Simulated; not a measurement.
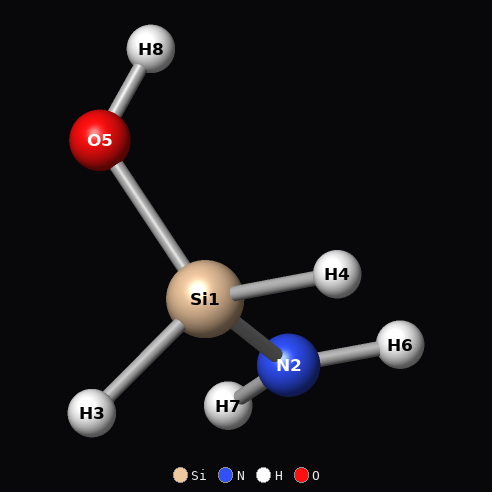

Harmonic vibrations computed with RKS PBE0-D4/def2-TZVP at a stationary point of the same level.

Is this a minimum or a saddle point?

Answer. A minimum: no imaginary frequency, and the lowest mode lies at 120 cm⁻¹.

List the wavenumbers.

Answer. 18 modes: 120, 266, 296, 355, 553, 747, 821, 872, 892, 922, 946, 956, 1580, 2213, 2257, 3627, 3725, 3920 cm⁻¹.

Time and hardware: the PBE0-D4/def2-TZVP vibrational analysis behind this (8 atoms in its input) took 44 s on 2 threads (processor not recorded). The program was a development build.
